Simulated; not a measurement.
## C3H9Ga: frequency calculation

The run: frequency calculation of C3H9Ga, SMILES C[Ga](C)C. Method and program: PBE/def2-SVP, RKS.

The geometry was optimised with PBE/def2-SVP. Figures and captions count atoms from 1; the log counts them from 0 in places.

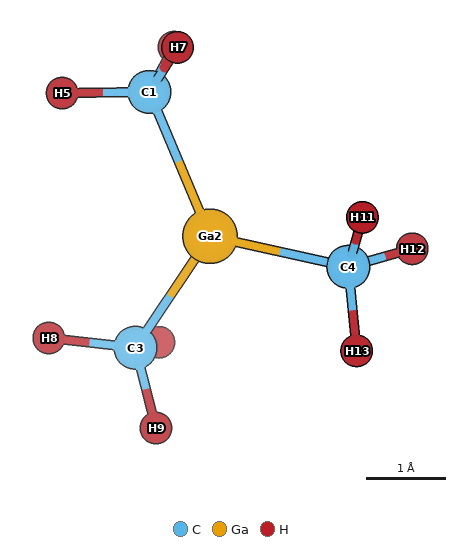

Fig. 1: The structure as given in the input (ball-and-stick view, seen at a tilt; atoms are numbered from 1 in the order of the input). Sticks mark near contacts.

Input
```yaml
basis:
  gaussian:
    orbitals: def2-SVP
crystal:
  periodic: [false, false, false]
  atoms:
    - symbol: C
      position_ang: [-0.387991, 1.674010, -0.998214]
    - symbol: Ga
      position_ang: [0.033822, -0.017194, -0.036751]
    - symbol: C
      position_ang: [1.415732, -0.017203, 1.395968]
    - symbol: C
      position_ang: [-0.990509, -1.675749, -0.438239]
    - symbol: H
      position_ang: [0.506184, 2.318828, -1.116757]
    - symbol: H
      position_ang: [-1.128161, 2.253508, -0.403819]
    - symbol: H
      position_ang: [-0.836882, 1.493516, -1.995362]
    - symbol: H
      position_ang: [2.230110, 0.706255, 1.189435]
    - symbol: H
      position_ang: [1.857407, -1.020955, 1.556902]
    - symbol: H
      position_ang: [0.943337, 0.291501, 2.354378]
    - symbol: H
      position_ang: [-1.331164, -1.712314, -1.492573]
    - symbol: H
      position_ang: [-1.901578, -1.700897, 0.199266]
    - symbol: H
      position_ang: [-0.410328, -2.593316, -0.214244]
total_charge: 0
hamiltonian:
  xc: {name: PBE}
phonons:
  temperatures: {t_min: 298.15, t_max: 298.15, t_step: 1}
```

Hardware: 1 thread of Intel Xeon @ 2.90GHz (Ice Lake), 32 GiB of memory available, shared host.

Run as:
```bash
dft run run.yaml --threads 1 --pin off --max-ram 3480MiB --events-out events.jsonl --progress --plain --runs-dir runs
```

What the program printed
```
Functional definition: PBE
  name "PBE"
  parameter kappa = 0.804
  parameter beta = 0.06672455060314922
  exchange = pbe_x(kappa = kappa, mu = beta*pi^2/3)
  correlation = pbe_c(beta = beta)
1351 factors; their error is unknown
mean field evaluation 1: about -55593.1763 eV, gradient 9.5e1 eV
mean field evaluation 2: about -55566.0475 eV, gradient 1.3e2 eV
mean field evaluation 4: about -55614.1117 eV, gradient 7.6e0 eV
mean field evaluation 8: about -55614.1973 eV, gradient 1.9e-2 eV
mean field evaluation 16: about -55614.1467 eV, gradient 4.0e-5 eV
mean field -55614.14672166 eV, -2043.7821953986 hartree, gradient 4.0e-5 eV, S^2 0.000000; 0 other end points of the search recorded, 0 dependent functions left out
the calculation of the forces begins
reference -55614.14676063 eV, -2043.7821968307 hartree; 29, 29 occupied and 90, 90 virtual orbitals, 1351 factors
these checks for a lower state are left out or cut short: stability, starts, cluster_reference, orbital_swaps, neighbouring_geometries, increment
1351 factors; their error is unknown
mean field -55614.14657877 eV, -2043.7821901473 hartree, gradient 2.3e-6 eV, S^2 0.000000; 0 other end points of the search recorded, 0 dependent functions left out
[... from here on the field's lines of each further geometry are left out, up to the last ...]
the calculation of the forces begins
reference -55614.14674536 eV, -2043.7821962694 hartree; 29, 29 occupied and 90, 90 virtual orbitals, 1351 factors
these checks for a lower state are left out or cut short: stability, starts, cluster_reference, orbital_swaps, neighbouring_geometries, increment
1351 factors; their error is unknown
mean field evaluation 480: about -55614.2006 eV, gradient 1.7e-1 eV
mean field -55614.14670584 eV, -2043.7821948171 hartree, gradient 1.1e-6 eV, S^2 0.000000; 0 other end points of the search recorded, 0 dependent functions left out
the calculation of the forces begins
reference -55614.14674481 eV, -2043.7821962493 hartree; 29, 29 occupied and 90, 90 virtual orbitals, 1351 factors
WARN: phonons: modes at or below zero, which the zero-point energy, F, S and C_V leave out: 3, the lowest at -39.99 cm⁻¹. A minimum has none, and a first-order saddle one
Total energy: -55614.14676063 eV, -2043.7821968307 hartree
Atom 0 at    -0.387991     1.674010    -0.998214 Å, force    -0.000542     0.000016    -0.000505 eV/Å
Atom 1 at     0.033822    -0.017194    -0.036751 Å, force    -0.000040    -0.000030     0.000017 eV/Å
Atom 2 at     1.415732    -0.017203     1.395968 Å, force     0.000102    -0.000793     0.000387 eV/Å
Atom 3 at    -0.990509    -1.675749    -0.438239 Å, force     0.000069    -0.000241    -0.000060 eV/Å
Atom 4 at     0.506184     2.318828    -1.116757 Å, force     0.000255    -0.000020     0.000019 eV/Å
Atom 5 at    -1.128161     2.253508    -0.403819 Å, force     0.000124    -0.000013    -0.000095 eV/Å
Atom 6 at    -0.836882     1.493516    -1.995362 Å, force    -0.000258     0.000264     0.000139 eV/Å
Atom 7 at     2.230110     0.706255     1.189435 Å, force     0.000027     0.000238    -0.000107 eV/Å
Atom 8 at     1.857407    -1.020955     1.556902 Å, force    -0.000010     0.000194     0.000189 eV/Å
Atom 9 at     0.943337     0.291501     2.354378 Å, force     0.000075    -0.000059    -0.000097 eV/Å
Atom 10 at    -1.331164    -1.712314    -1.492573 Å, force     0.000154     0.000140     0.000119 eV/Å
Atom 11 at    -1.901578    -1.700897     0.199266 Å, force     0.000187     0.000077    -0.000129 eV/Å
Atom 12 at    -0.410328    -2.593316    -0.214244 Å, force    -0.000143     0.000228     0.000122 eV/Å
Dipole moment:    -0.014416     0.006432     0.015175 e Å
Vibrations: -39.99 -15.44 -14.28 145.63 150.77 151.19 501.84 545.82 546.19 584.20 587.58 627.26 711.86 741.98 743.62 1161.31 1161.39 1167.27 1368.58 1375.24 1375.50 1380.19 1381.10 1391.95 2964.54 2964.57 2966.40 3054.34 3054.39 3055.29 3082.24 3082.76 3082.89 cm⁻¹, zero-point energy 2.796334 eV
```

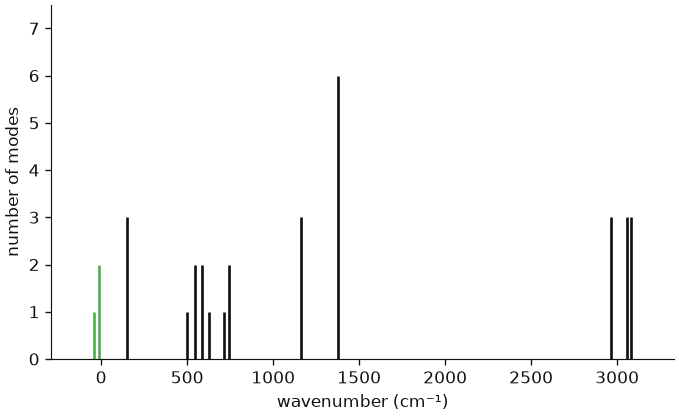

Fig. 2: Harmonic vibrational wavenumbers from the force constants; neighbouring modes closer than 14 cm⁻¹ are counted in one stick, and imaginary ones are drawn at negative wavenumbers. 33 modes from 40i to 3083 cm⁻¹, 3 imaginary beyond 8i (40i, 15i, 14i cm⁻¹): not a minimum.

Results in brief

```json
{"quantity": "outcome", "value": "converged"}
{"quantity": "total energy", "value": "−2043.782197 hartree"}
{"quantity": "basis functions", "value": "119"}
{"quantity": "largest force", "value": "0.001 eV/Å"}
{"quantity": "zero-point energy", "value": "0.102763 hartree"}
{"quantity": "dipole moment", "value": "0.11 D"}
{"quantity": "wavenumbers, lowest and highest", "value": "40i and 3083 cm⁻¹"}
{"quantity": "wall time", "value": "2.6 min"}
{"quantity": "peak memory", "value": "0.17 GiB"}
```
